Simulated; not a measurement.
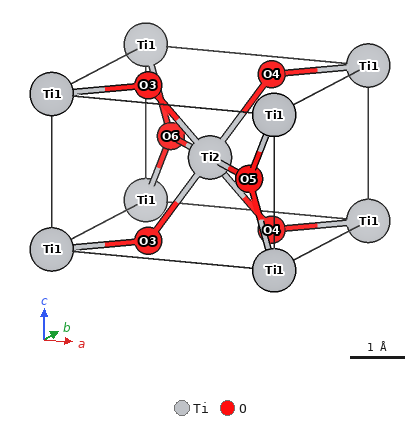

**Figure 1.** The structure as given in the input (ball-and-stick view of the cell of the calculation, seen slightly off an axis; atoms are numbered from 1 in the order of the input). An atom can appear more than once, as a periodic image. Near neighbours in the periodic cell (some may lie outside the picture): Ti has 6 O at 1.93 to 1.94 Å; O has 3 Ti at 1.93 to 1.94 Å.

Run report: TiO$_{2}$, geometry relaxation (part 1 of 2)

System: TiO$_{2}$ (P4₂/mnm, 6 atoms in the cell).
Method: DFT, PBE, PAW with the program's default frozen-core files, scalar-relativistic, no spin polarisation.

The structure was built on a prototype by a generator; it need not be a known phase. It belongs to a series of runs on one base structure; here: cell relaxed at zero pressure. Figures and captions count atoms from 1; the log counts them from 0 in places.

Input file:
```yaml
crystal:
  lattice:
    - [4.4964431302, 0.0, 0.0]
    - [0.0, 4.4964431302, 0.0]
    - [0.0, 0.0, 2.967652466]
  atoms:
    - { symbol: Ti, position: [0.0, 0.0, 0.0] }
    - { symbol: Ti, position: [0.5, 0.5, 0.5] }
    - { symbol: O, position: [0.305, 0.305, 0.0] }
    - { symbol: O, position: [0.695, 0.695, 0.0] }
    - { symbol: O, position: [0.805, 0.195, 0.5] }
    - { symbol: O, position: [0.195, 0.805, 0.5] }
kpoints:
  mp_grid: { grid: [7, 7, 11] }
scf:
  occupations: { method: fermi_dirac, width: 0.1 }
hamiltonian:
  xc: pbe
  pseudopotentials: { kind: paw }
output:
  forces: true
  stress: true
  write_density: true
  write_potential: true
  elf: true
  volumetric_format: npy
relax:
  f_tol: 0.005
  max_steps: 40
  cell: {}
```

Machine: 2 threads of Intel Xeon @ 2.50GHz (Skylake/Cascade Lake), 189 GiB of memory available, shared host.

Launched with:
```bash
dft run input.yaml --threads 2 --pin off --max-ram 5120MiB --backend cpu --events-out ev --progress --plain --runs-dir out
```

Log:
```
Engine: dft, x86_64-unknown-linux-gnu
Pseudopotentials: kind: paw
Pseudopotential: Ti, paw, valence charge 12, recommended cutoff 420 eV (normal), Ti.paw
Pseudopotential: O, paw, valence charge 6, recommended cutoff 420 eV (normal), O.paw
Functional definition: PBE
  parameter kappa = 0.804
  parameter beta = 0.06672455060314922
  exchange = pbe_x(kappa = kappa, mu = beta*pi^2/3)
  correlation = pbe_c(beta = beta)
Crystal: 6 atoms, lattice volume = 60.000 Å³
Basis set: ecut = 420 eV, 1161 PW (Γ), exchange–correlation on 64×64×40 points (8 copies of the dense FFT grid, shifted against one another)
Bands: 30, of which v1, the nominal top of the filled ones, is band 24 counted from 1 (23 counted from 0)
Symmetry: 16 space group operations
Space group: P42/mnm (ITA 136), of the structure as read, at distance tolerance 3.9e-5 Å
k-points: 60 of 539
Non-local potential: Ti, projectors of the file, l = 0: 3, l = 1: 2, l = 2: 3, l = 3: 1
Non-local potential: O, projectors of the file, l = 0: 2, l = 1: 2, l = 2: 1
PAW form: soft (Blöchl's): semilocal exchange-correlation on the pseudo side does not see the compensation charge
PAW one-centre angular grid: Ti, 590 points (default); XC on 64 Gauss nodes
PAW one-centre angular grid: O, 110 points (default); XC on 64 Gauss nodes
Initial density: superposition of atomic densities (neutral atoms: chi_scale 0, normalization atom), corrected by the library's trained network
Initial wavefunctions: pseudopotential atomic-orbital guess
Functional: x = pbe(κ = 0.804, μ = 0.2195149727645171), c = pbe(β = 0.06672455060314922)
SCF iter   1: F=—  HF=-7277.112862 eV  |F-HF|=—  |Δ(HF+E_count)|=         —  Δρ=1.93e-3  dr2=8.70e-4  ethr=1.77e-3  ⟨swp⟩=4.9  Hψ=7180  notcnv=0
preconditioner: auto → Resta (q_TF=auto, 2.629 Å⁻¹)  ε∞=8.9  [insulator: Δε(μ)=1.950 eV  Ē_g=9.646 eV  σ=0.100 eV  W_gap=1.00  n_scr=18 (ndim 8)  ℏωp=27.1 eV  f_vac=0.007  D(μ)=0.00/eV (n_scr^D=0)  ε∞_Penn≈8.9]
SCF iter   2: F=—  HF=-7277.113668 eV  |F-HF|=—  |Δ(HF+E_count)|=   8.06e-4  Δρ=1.03e-3  dr2=2.54e-4  ethr=1.81e-6  ⟨swp⟩=2.4  Hψ=3145  notcnv=0
SCF iter   3: F=—  HF=-7277.114112 eV  |F-HF|=—  |Δ(HF+E_count)|=   4.44e-4  Δρ=1.43e-4  dr2=1.16e-5  ethr=5.28e-7  ⟨swp⟩=2.1  Hψ=3240  notcnv=0
SCF iter   4: F=—  HF=-7277.114065 eV  |F-HF|=—  |Δ(HF+E_count)|=   4.70e-5  Δρ=4.63e-5  dr2=1.57e-6  ethr=2.42e-8  ⟨swp⟩=2.3  Hψ=2613  notcnv=0
iter 5 did not close the SCF: its close was put off for the readings that it lacked (scf_convergence_deferred on its scf_iter line)
SCF iter   5: F=-7277.114066 eV  HF=-7277.114066 eV  |F-HF|=4.95e-8  |Δ(HF+E_count)|=   7.71e-7  Δρ=1.17e-5  dr2=9.86e-8  ethr=3.28e-9  ⟨swp⟩=2.1  Hψ=2656  notcnv=0
SCF iter   6: F=-7277.114066 eV  HF=-7277.114066 eV  |F-HF|=4.19e-9  |Δ(HF+E_count)|=   6.11e-8  Δρ=3.28e-6  dr2=6.78e-9  ethr=2.05e-10  ⟨swp⟩=5.5  Hψ=10198  notcnv=0
SCF 1 converged in 6 iterations: F = -7277.114066 eV  dr2 = 6.78e-9
  greatest PAW one-centre occupation: 0.999 electrons in one spin orbital (limit 2), on the Ti atom at site 1 (counted from 0), in its partial waves of l = 0
relax step   1: F+E_penalty+E_count = -7277.11406579 eV  Δ(F+E_penalty+E_count) = +0.000e0 eV  max|allowed force component| = 1.701e-1 eV/Å  Δτ_max = 0.0000 Å  P = +14.811 GPa  Ω = 60.000 Å³  (6 SCF iters, dr2 threshold 1.00e-7 eV, accepted)
Crystal: 6 atoms, lattice volume = 62.519 Å³
Basis set: ecut = 420 eV, 1217 PW (Γ), exchange–correlation on 64×64×40 points (8 copies of the dense FFT grid, shifted against one another)
Initial density: handed on by an earlier stage of this run
Initial wavefunctions: those handed on with the density
iter 1 solved again at ethr=1.01e-4 eV; its pass at ethr=3.10e-3 eV (dr2=4.84e-2 eV) is discarded
SCF iter   1: F=—  HF=-7277.275385 eV  |F-HF|=—  |Δ(HF+E_count)|=         —  Δρ=9.81e-3  dr2=5.05e-2  ethr=1.01e-4  ⟨swp⟩=1.0  Hψ=10211  notcnv=0
preconditioner: auto → Resta (q_TF=auto, 2.611 Å⁻¹)  ε∞=9.1  [insulator: Δε(μ)=1.744 eV  Ē_g=9.360 eV  σ=0.100 eV  W_gap=1.00  n_scr=18 (ndim 8)  ℏωp=26.6 eV  f_vac=0.029  D(μ)=0.00/eV (n_scr^D=0)  ε∞_Penn≈9.1]
SCF iter   2: F=—  HF=-7277.267427 eV  |F-HF|=—  |Δ(HF+E_count)|=   7.96e-3  Δρ=4.87e-3  dr2=1.51e-2  ethr=1.01e-4  ⟨swp⟩=2.0  Hψ=3116  notcnv=0
SCF iter   3: F=—  HF=-7277.265433 eV  |F-HF|=—  |Δ(HF+E_count)|=   1.99e-3  Δρ=1.91e-3  dr2=2.52e-3  ethr=3.14e-5  ⟨swp⟩=2.0  Hψ=2289  notcnv=0
SCF iter   4: F=—  HF=-7277.265413 eV  |F-HF|=—  |Δ(HF+E_count)|=   1.97e-5  Δρ=5.65e-4  dr2=2.80e-4  ethr=5.25e-6  ⟨swp⟩=2.5  Hψ=2702  notcnv=0
SCF iter   5: F=—  HF=-7277.265565 eV  |F-HF|=—  |Δ(HF+E_count)|=   1.52e-4  Δρ=1.20e-4  dr2=9.63e-6  ethr=5.84e-7  ⟨swp⟩=2.0  Hψ=2756  notcnv=0
SCF iter   6: F=—  HF=-7277.265575 eV  |F-HF|=—  |Δ(HF+E_count)|=   1.02e-5  Δρ=2.77e-5  dr2=6.20e-7  ethr=2.01e-8  ⟨swp⟩=2.0  Hψ=2686  notcnv=0
SCF iter   7: F=-7277.265576 eV  HF=-7277.265576 eV  |F-HF|=1.58e-8  |Δ(HF+E_count)|=   4.34e-7  Δρ=5.22e-6  dr2=1.71e-8  ethr=1.25e-9  ⟨swp⟩=8.0  Hψ=10796  notcnv=0
SCF 2 converged in 7 iterations: F = -7277.265576 eV  dr2 = 1.71e-8
relax step   2: F+E_penalty+E_count = -7277.26557582 eV  Δ(F+E_penalty+E_count) = -1.515e-1 eV  max|allowed force component| = 1.303e-1 eV/Å  Δτ_max = 0.0135 Å  P = +3.790 GPa  Ω = 62.519 Å³  energy of the carried Pulay correction = -1.171e-2 eV  (7 SCF iters, dr2 threshold 6.00e-7 eV, accepted)
Crystal: 6 atoms, lattice volume = 63.516 Å³
iter 1 solved again at ethr=9.53e-6 eV; its pass at ethr=3.10e-3 eV (dr2=4.57e-3 eV) is discarded
SCF iter   1: F=—  HF=-7277.277744 eV  |F-HF|=—  |Δ(HF+E_count)|=         —  Δρ=3.02e-3  dr2=4.84e-3  ethr=9.53e-6  ⟨swp⟩=1.1  Hψ=9639  notcnv=0
preconditioner: auto → Resta (q_TF=auto, 2.604 Å⁻¹)  ε∞=9.0  [insulator: Δε(μ)=1.797 eV  Ē_g=9.301 eV  σ=0.100 eV  W_gap=1.00  n_scr=18 (ndim 8)  ℏωp=26.4 eV  f_vac=0.025  D(μ)=0.00/eV (n_scr^D=0)  ε∞_Penn≈9.0]
SCF iter   2: F=—  HF=-7277.276970 eV  |F-HF|=—  |Δ(HF+E_count)|=   7.74e-4  Δρ=1.52e-3  dr2=1.54e-3  ethr=9.53e-6  ⟨swp⟩=2.0  Hψ=2760  notcnv=0
SCF iter   3: F=—  HF=-7277.276772 eV  |F-HF|=—  |Δ(HF+E_count)|=   1.98e-4  Δρ=6.33e-4  dr2=2.71e-4  ethr=3.20e-6  ⟨swp⟩=2.0  Hψ=2215  notcnv=0
SCF iter   4: F=—  HF=-7277.276840 eV  |F-HF|=—  |Δ(HF+E_count)|=   6.79e-5  Δρ=2.10e-4  dr2=3.48e-5  ethr=5.64e-7  ⟨swp⟩=2.2  Hψ=2768  notcnv=0
SCF iter   5: F=—  HF=-7277.276853 eV  |F-HF|=—  |Δ(HF+E_count)|=   1.26e-5  Δρ=4.32e-5  dr2=1.46e-6  ethr=7.26e-8  ⟨swp⟩=2.0  Hψ=2540  notcnv=0
SCF iter   6: F=-7277.276854 eV  HF=-7277.276854 eV  |F-HF|=2.86e-8  |Δ(HF+E_count)|=   1.67e-6  Δρ=9.19e-6  dr2=7.65e-8  ethr=1.25e-9  ⟨swp⟩=8.7  Hψ=11075  notcnv=0
SCF 3 converged in 6 iterations: F = -7277.276854 eV  dr2 = 7.65e-8
relax step   3: F+E_penalty+E_count = -7277.27685433 eV  Δ(F+E_penalty+E_count) = -1.128e-2 eV  max|allowed force component| = 7.531e-2 eV/Å  Δτ_max = 0.0073 Å  P = +0.065 GPa  Ω = 63.516 Å³  energy of the carried Pulay correction = -1.621e-2 eV  (6 SCF iters, dr2 threshold 6.00e-7 eV, accepted)
Crystal: 6 atoms, lattice volume = 63.652 Å³
Basis set: ecut = 420 eV, 1241 PW (Γ), exchange–correlation on 64×64×40 points (8 copies of the dense FFT grid, shifted against one another)
iter 1 solved again at ethr=7.69e-7 eV; its pass at ethr=3.10e-3 eV (dr2=3.69e-4 eV) is discarded
SCF iter   1: F=—  HF=-7277.277926 eV  |F-HF|=—  |Δ(HF+E_count)|=         —  Δρ=8.12e-4  dr2=4.13e-4  ethr=7.69e-7  ⟨swp⟩=2.0  Hψ=9620  notcnv=0
preconditioner: auto → Resta (q_TF=auto, 2.603 Å⁻¹)  ε∞=9.0  [insulator: Δε(μ)=1.823 eV  Ē_g=9.306 eV  σ=0.100 eV  W_gap=1.00  n_scr=18 (ndim 8)  ℏωp=26.3 eV  f_vac=0.021  D(μ)=0.00/eV (n_scr^D=0)  ε∞_Penn≈9.0]
SCF iter   2: F=—  HF=-7277.277899 eV  |F-HF|=—  |Δ(HF+E_count)|=   2.71e-5  Δρ=4.62e-4  dr2=1.24e-4  ethr=7.69e-7  ⟨swp⟩=2.1  Hψ=2633  notcnv=0
SCF iter   3: F=—  HF=-7277.277876 eV  |F-HF|=—  |Δ(HF+E_count)|=   2.26e-5  Δρ=2.49e-4  dr2=4.18e-5  ethr=2.58e-7  ⟨swp⟩=2.2  Hψ=2688  notcnv=0
SCF iter   4: F=—  HF=-7277.277866 eV  |F-HF|=—  |Δ(HF+E_count)|=   9.87e-6  Δρ=5.32e-5  dr2=7.43e-7  ethr=8.71e-8  ⟨swp⟩=2.1  Hψ=2727  notcnv=0
SCF iter   5: F=-7277.277866 eV  HF=-7277.277866 eV  |F-HF|=2.00e-8  |Δ(HF+E_count)|=   4.09e-7  Δρ=6.98e-6  dr2=1.65e-8  ethr=1.25e-9  ⟨swp⟩=8.2  Hψ=10693  notcnv=0
SCF 4 converged in 5 iterations: F = -7277.277866 eV  dr2 = 1.65e-8
relax step   4: F+E_penalty+E_count = -7277.27786645 eV  Δ(F+E_penalty+E_count) = -1.012e-3 eV  max|allowed force component| = 5.068e-2 eV/Å  Δτ_max = 0.0023 Å  P = -0.245 GPa  Ω = 63.652 Å³  energy of the carried Pulay correction = -1.682e-2 eV  (5 SCF iters, dr2 threshold 6.00e-7 eV, accepted)
Crystal: 6 atoms, lattice volume = 63.657 Å³
iter 1 solved again at ethr=1.08e-6 eV; its pass at ethr=3.10e-3 eV (dr2=5.20e-4 eV) is discarded
SCF iter   1: F=—  HF=-7277.278909 eV  |F-HF|=—  |Δ(HF+E_count)|=         —  Δρ=9.50e-4  dr2=5.99e-4  ethr=1.08e-6  ⟨swp⟩=2.0  Hψ=9552  notcnv=0
preconditioner: auto → Resta (q_TF=auto, 2.603 Å⁻¹)  ε∞=9.0  [insulator: Δε(μ)=1.853 eV  Ē_g=9.319 eV  σ=0.100 eV  W_gap=1.00  n_scr=18 (ndim 8)  ℏωp=26.3 eV  f_vac=0.021  D(μ)=0.00/eV (n_scr^D=0)  ε∞_Penn≈9.0]
SCF iter   2: F=—  HF=-7277.278781 eV  |F-HF|=—  |Δ(HF+E_count)|=   1.29e-4  Δρ=5.34e-4  dr2=1.89e-4  ethr=1.08e-6  ⟨swp⟩=2.6  Hψ=2570  notcnv=0
SCF iter   3: F=—  HF=-7277.278741 eV  |F-HF|=—  |Δ(HF+E_count)|=   3.97e-5  Δρ=5.18e-4  dr2=1.72e-4  ethr=3.94e-7  ⟨swp⟩=2.0  Hψ=2760  notcnv=0
SCF iter   4: F=—  HF=-7277.278710 eV  |F-HF|=—  |Δ(HF+E_count)|=   3.11e-5  Δρ=8.02e-5  dr2=2.41e-6  ethr=3.57e-7  ⟨swp⟩=2.0  Hψ=2267  notcnv=0
SCF iter   5: F=-7277.278711 eV  HF=-7277.278711 eV  |F-HF|=3.03e-9  |Δ(HF+E_count)|=   7.02e-7  Δρ=1.90e-5  dr2=1.96e-7  ethr=1.25e-9  ⟨swp⟩=8.9  Hψ=11173  notcnv=0
SCF 5 converged in 5 iterations: F = -7277.278711 eV  dr2 = 1.96e-7
relax step   5: F+E_penalty+E_count = -7277.27871064 eV  Δ(F+E_penalty+E_count) = -8.442e-4 eV  max|allowed force component| = 5.725e-3 eV/Å  Δτ_max = 0.0041 Å  P = +0.053 GPa  Ω = 63.657 Å³  energy of the carried Pulay correction = -1.684e-2 eV  (5 SCF iters, dr2 threshold 6.00e-7 eV, accepted)
Crystal: 6 atoms, lattice volume = 63.667 Å³
iter 1 solved again at ethr=4.30e-9 eV; its pass at ethr=3.10e-3 eV (dr2=2.06e-6 eV) is discarded
SCF iter   1: F=—  HF=-7277.278650 eV  |F-HF|=—  |Δ(HF+E_count)|=         —  Δρ=6.32e-5  dr2=1.89e-6  ethr=4.30e-9  ⟨swp⟩=2.4  Hψ=9550  notcnv=0
preconditioner: auto → Resta (q_TF=auto, 2.603 Å⁻¹)  ε∞=9.0  [insulator: Δε(μ)=1.858 eV  Ē_g=9.321 eV  σ=0.100 eV  W_gap=1.00  n_scr=18 (ndim 8)  ℏωp=26.3 eV  f_vac=0.021  D(μ)=0.00/eV (n_scr^D=0)  ε∞_Penn≈9.0]
SCF iter   2: F=—  HF=-7277.278674 eV  |F-HF|=—  |Δ(HF+E_count)|=   2.42e-5  Δρ=3.42e-5  dr2=6.30e-7  ethr=3.93e-9  ⟨swp⟩=2.5  Hψ=2832  notcnv=0
SCF iter   3: F=—  HF=-7277.278674 eV  |F-HF|=—  |Δ(HF+E_count)|=   5.48e-8  Δρ=2.84e-5  dr2=4.88e-7  ethr=1.31e-9  ⟨swp⟩=2.4  Hψ=3083  notcnv=0
SCF iter   4: F=-7277.278674 eV  HF=-7277.278674 eV  |F-HF|=1.65e-9  |Δ(HF+E_count)|=   8.30e-8  Δρ=4.59e-6  dr2=8.13e-9  ethr=2.09e-11  ⟨swp⟩=6.3  Hψ=11123  notcnv=0
SCF 6 converged in 4 iterations: F = -7277.278674 eV  dr2 = 8.13e-9
relax step   6: F+E_penalty+E_count = -7277.27867392 eV  Δ(F+E_penalty+E_count) = +3.673e-5 eV  max|allowed force component| = 3.381e-5 eV/Å  Δτ_max = 0.0004 Å  P = +0.001 GPa  Ω = 63.667 Å³  energy of the carried Pulay correction = -1.689e-2 eV  (4 SCF iters, dr2 threshold 1.01e-8 eV, accepted)
Initial wavefunctions: pseudopotential atomic-orbital guess (no wavefunctions were taken with the density)
iter 1 solved again at ethr=1.18e-7 eV; its pass at ethr=3.10e-3 eV (dr2=5.65e-5 eV) is discarded
SCF iter   1: F=—  HF=-7277.303700 eV  |F-HF|=—  |Δ(HF+E_count)|=         —  Δρ=7.97e-4  dr2=5.69e-5  ethr=1.18e-7  ⟨swp⟩=3.0  Hψ=11515  notcnv=0
preconditioner: auto → Resta (q_TF=auto, 2.603 Å⁻¹)  ε∞=9.0  [insulator: Δε(μ)=1.859 eV  Ē_g=9.322 eV  σ=0.100 eV  W_gap=1.00  n_scr=18 (ndim 8)  ℏωp=26.3 eV  f_vac=0.021  D(μ)=0.00/eV (n_scr^D=0)  ε∞_Penn≈9.0]
SCF iter   2: F=—  HF=-7277.304313 eV  |F-HF|=—  |Δ(HF+E_count)|=   6.12e-4  Δρ=4.01e-4  dr2=2.61e-5  ethr=1.18e-7  ⟨swp⟩=2.0  Hψ=2760  notcnv=0
SCF iter   3: F=—  HF=-7277.304483 eV  |F-HF|=—  |Δ(HF+E_count)|=   1.70e-4  Δρ=2.05e-4  dr2=5.24e-6  ethr=5.44e-8  ⟨swp⟩=2.0  Hψ=2344  notcnv=0
SCF iter   4: F=—  HF=-7277.304533 eV  |F-HF|=—  |Δ(HF+E_count)|=   4.98e-5  Δρ=2.71e-5  dr2=1.52e-7  ethr=1.09e-8  ⟨swp⟩=2.0  Hψ=2760  notcnv=0
SCF iter   5: F=—  HF=-7277.304533 eV  |F-HF|=—  |Δ(HF+E_count)|=   3.77e-8  Δρ=3.34e-6  dr2=7.13e-9  ethr=3.16e-10  ⟨swp⟩=2.5  Hψ=2992  notcnv=0
SCF iter   6: F=—  HF=-7277.304533 eV  |F-HF|=—  |Δ(HF+E_count)|=   7.55e-9  Δρ=6.98e-7  dr2=3.25e-10  ethr=1.49e-11  ⟨swp⟩=2.6  Hψ=3154  notcnv=0
SCF iter   7: F=-7277.304533 eV  HF=-7277.304533 eV  |F-HF|=1.73e-11  |Δ(HF+E_count)|=  1.87e-10  Δρ=1.38e-7  dr2=1.51e-11  ethr=1.00e-12  ⟨swp⟩=6.0  Hψ=7844  notcnv=0
SCF 7 converged in 7 iterations: F = -7277.304533 eV  dr2 = 1.51e-11
relax step   7: F+E_penalty+E_count = -7277.30453267 eV  Δ(F+E_penalty+E_count) = -2.586e-2 eV  max|allowed force component| = 8.146e-4 eV/Å  Δτ_max = 0.0000 Å  P = +0.685 GPa  Ω = 63.667 Å³  stress off target by 8.53e-1 GPa  SCF on the basis re-selected at this cell (its energy is not comparable with the rows above)  (7 SCF iters)
basis re-selected at this cell: Δ(F+E_penalty+E_count) = -2.586e-2 eV, ΔP = +0.684 GPa vs the last step (what re-selecting the basis moved, of the pressure what is left beyond the Pulay correction that the steps carried, after the strain that the cell walked since its last selection, with what the two solves' SCF thresholds leave and, on support functions, any second-order correction that the steps lacked; it is no measure of the basis error at this ecutwfc). This SCF's stress stands 8.53e-1 GPa from its target on what of the cell is left free (relax.cell.stress_tol is 5.00e-2 GPa) and its largest allowed force component is 8.15e-4 eV/Å (relax.f_tol is 5.00e-3 eV/Å): not within both, so this SCF does not close the relaxation
Crystal: 6 atoms, lattice volume = 63.887 Å³
iter 1 solved again at ethr=8.65e-7 eV; its pass at ethr=3.10e-3 eV (dr2=4.15e-4 eV) is discarded
SCF iter   1: F=—  HF=-7277.304251 eV  |F-HF|=—  |Δ(HF+E_count)|=         —  Δρ=8.42e-4  dr2=4.16e-4  ethr=8.65e-7  ⟨swp⟩=2.0  Hψ=9636  notcnv=0
preconditioner: auto → Resta (q_TF=auto, 2.601 Å⁻¹)  ε∞=9.0  [insulator: Δε(μ)=1.851 eV  Ē_g=9.300 eV  σ=0.100 eV  W_gap=1.00  n_scr=18 (ndim 8)  ℏωp=26.3 eV  f_vac=0.025  D(μ)=0.00/eV (n_scr^D=0)  ε∞_Penn≈9.0]
SCF iter   2: F=—  HF=-7277.304217 eV  |F-HF|=—  |Δ(HF+E_count)|=   3.47e-5  Δρ=4.64e-4  dr2=1.28e-4  ethr=8.65e-7  ⟨swp⟩=2.0  Hψ=2760  notcnv=0
SCF iter   3: F=—  HF=-7277.304198 eV  |F-HF|=—  |Δ(HF+E_count)|=   1.84e-5  Δρ=1.85e-4  dr2=2.13e-5  ethr=2.67e-7  ⟨swp⟩=2.0  Hψ=2259  notcnv=0
SCF iter   4: F=—  HF=-7277.304197 eV  |F-HF|=—  |Δ(HF+E_count)|=   1.59e-6  Δρ=4.75e-5  dr2=1.43e-6  ethr=4.43e-8  ⟨swp⟩=2.6  Hψ=2904  notcnv=0
SCF iter   5: F=-7277.304197 eV  HF=-7277.304197 eV  |F-HF|=6.81e-8  |Δ(HF+E_count)|=   6.13e-7  Δρ=1.01e-5  dr2=6.86e-8  ethr=1.25e-9  ⟨swp⟩=8.1  Hψ=10913  notcnv=0
SCF 8 converged in 5 iterations: F = -7277.304197 eV  dr2 = 6.86e-8
relax step   8: F+E_penalty+E_count = -7277.30419723 eV  Δ(F+E_penalty+E_count) = +3.354e-4 eV  max|allowed force component| = 1.478e-4 eV/Å  Δτ_max = 0.0008 Å  P = +0.039 GPa  Ω = 63.887 Å³  energy of the carried Pulay correction = -1.009e-3 eV  (5 SCF iters, dr2 threshold 6.00e-7 eV, accepted)
Crystal: 6 atoms, lattice volume = 63.901 Å³
iter 1 solved again at ethr=4.23e-9 eV; its pass at ethr=3.10e-3 eV (dr2=2.03e-6 eV) is discarded
SCF iter   1: F=—  HF=-7277.304105 eV  |F-HF|=—  |Δ(HF+E_count)|=         —  Δρ=5.90e-5  dr2=2.15e-6  ethr=4.23e-9  ⟨swp⟩=2.0  Hψ=9571  notcnv=0
preconditioner: auto → Resta (q_TF=auto, 2.601 Å⁻¹)  ε∞=9.0  [insulator: Δε(μ)=1.859 eV  Ē_g=9.304 eV  σ=0.100 eV  W_gap=1.00  n_scr=18 (ndim 8)  ℏωp=26.3 eV  f_vac=0.024  D(μ)=0.00/eV (n_scr^D=0)  ε∞_Penn≈9.0]
SCF iter   2: F=—  HF=-7277.304134 eV  |F-HF|=—  |Δ(HF+E_count)|=   2.86e-5  Δρ=3.41e-5  dr2=7.18e-7  ethr=4.23e-9  ⟨swp⟩=2.0  Hψ=2760  notcnv=0
SCF iter   3: F=—  HF=-7277.304134 eV  |F-HF|=—  |Δ(HF+E_count)|=   5.56e-8  Δρ=1.58e-5  dr2=1.70e-7  ethr=1.50e-9  ⟨swp⟩=2.0  Hψ=2219  notcnv=0
SCF iter   4: F=—  HF=-7277.304134 eV  |F-HF|=—  |Δ(HF+E_count)|=   4.92e-8  Δρ=4.59e-6  dr2=1.60e-8  ethr=3.55e-10  ⟨swp⟩=2.6  Hψ=2820  notcnv=0
SCF iter   5: F=-7277.304134 eV  HF=-7277.304134 eV  |F-HF|=7.69e-10  |Δ(HF+E_count)|=   1.07e-8  Δρ=1.01e-6  dr2=8.70e-10  ethr=1.36e-11  ⟨swp⟩=7.0  Hψ=9362  notcnv=0
SCF 9 converged in 5 iterations: F = -7277.304134 eV  dr2 = 8.70e-10
relax step   9: F+E_penalty+E_count = -7277.30413381 eV  Δ(F+E_penalty+E_count) = +6.342e-5 eV  max|allowed force component| = 1.011e-4 eV/Å  Δτ_max = 0.0001 Å  P = -0.000 GPa  Ω = 63.901 Å³  energy of the carried Pulay correction = -1.075e-3 eV  (5 SCF iters, dr2 threshold 6.53e-9 eV, accepted)
iter 1 solved again at ethr=9.57e-9 eV; its pass at ethr=3.10e-3 eV (dr2=4.59e-6 eV) is discarded
SCF iter   1: F=—  HF=-7277.305171 eV  |F-HF|=—  |Δ(HF+E_count)|=         —  Δρ=3.84e-5  dr2=1.26e-7  ethr=9.57e-9  ⟨swp⟩=3.3  Hψ=12332  notcnv=0
SCF iter   2: F=—  HF=-7277.305201 eV  |F-HF|=—  |Δ(HF+E_count)|=   3.01e-5  Δρ=1.97e-5  dr2=5.71e-8  ethr=2.63e-10  ⟨swp⟩=2.0  Hψ=3172  notcnv=0
SCF iter   3: F=—  HF=-7277.305202 eV  |F-HF|=—  |Δ(HF+E_count)|=   3.30e-7  Δρ=9.56e-6  dr2=1.23e-8  ethr=1.19e-10  ⟨swp⟩=2.1  Hψ=2409  notcnv=0
SCF iter   4: F=—  HF=-7277.305202 eV  |F-HF|=—  |Δ(HF+E_count)|=   7.97e-8  Δρ=1.14e-6  dr2=4.49e-10  ethr=2.55e-11  ⟨swp⟩=2.0  Hψ=2760  notcnv=0
SCF iter   5: F=-7277.305202 eV  HF=-7277.305202 eV  |F-HF|=5.46e-12  |Δ(HF+E_count)|=  3.84e-10  Δρ=2.51e-7  dr2=5.20e-11  ethr=1.00e-12  ⟨swp⟩=4.0  Hψ=8680  notcnv=0
SCF 10 converged in 5 iterations: F = -7277.305202 eV  dr2 = 5.20e-11
relax step  10: F+E_penalty+E_count = -7277.30520171 eV  Δ(F+E_penalty+E_count) = -1.068e-3 eV  max|allowed force component| = 9.971e-5 eV/Å  Δτ_max = 0.0000 Å  P = +0.010 GPa  Ω = 63.901 Å³  stress off target by 1.99e-2 GPa  SCF on the basis re-selected at this cell (its energy is not comparable with the rows above)  (5 SCF iters)
```

Cost: the run behind this (6 atoms in its input) needed 63 s (wall time) on 2 threads of Intel Xeon at 2.5 GHz (Skylake/Cascade Lake). The machine was shared, so the time is rough. The program was a development build.
